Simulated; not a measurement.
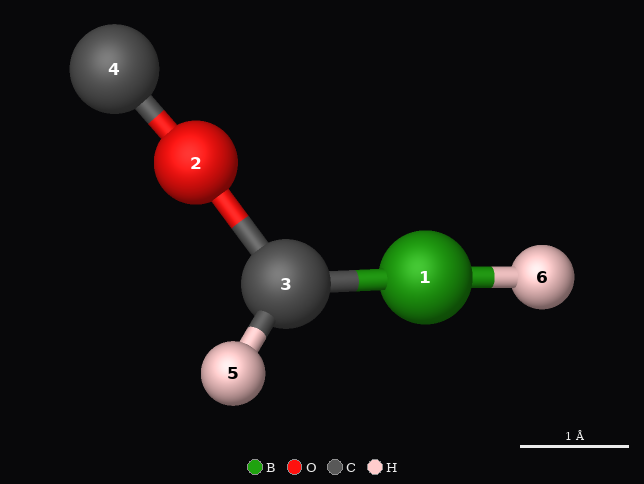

Orthographic view with a scale bar. State: charge +1, singlet. The geometry was computed by an optimisation with PBE0-D4/def2-TZVP. No frequency run is at hand to confirm it as a minimum.

Write Cartesian coordinates in Å in the frame of the picture: x to the right, y up, z towards the viewer, origin at the mean of the atomic positions.

```xyz
6
C2H2BO
B    1.17  -0.34  -0.36
O   -0.96   0.73   0.14
C   -0.13  -0.40   0.19
C   -1.72   1.60   0.15
H   -0.62  -1.24   0.68
H    2.26  -0.34  -0.80
```

Cost: the PBE0-D4/def2-TZVP run behind this (6 atoms in its input) took 52 s of wall time on 2 threads of Arm Neoverse V1. The host was shared, and the program was a development build.
